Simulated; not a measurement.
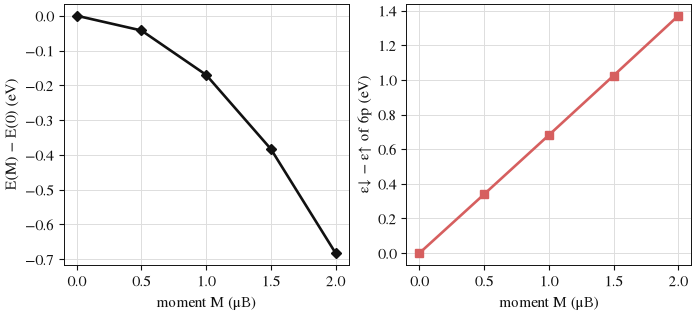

For At⁺ in [Xe] 4f14 5d10 6s2 6p4, the spin moment of the 6p shell is fixed at a series of values. Level of theory: scalar-relativistic Kohn-Sham, PBE, spin-polarised, spherical densities, point nucleus. Computed with the in-house radial solver. The plot shows the energy and the exchange splitting.

### What is the spin-polarisation energy, and which exchange integral follows?

The energy falls with the moment, to −0.682 eV at M = 2 μB, the largest moment run, in line with Hund's first rule (at fractional spins the functional's fractional-spin error adds to the fall). A fit E = −I M²/4 gives an exchange integral I of about 0.68 eV, and the exchange splitting grows nearly in proportion to M, to 1.37 eV (0.69 eV per μB).

Run times: 5 timed runs behind this took 0.34 to 0.36 s of wall time each (median 0.34 s), on one thread (processor not recorded).
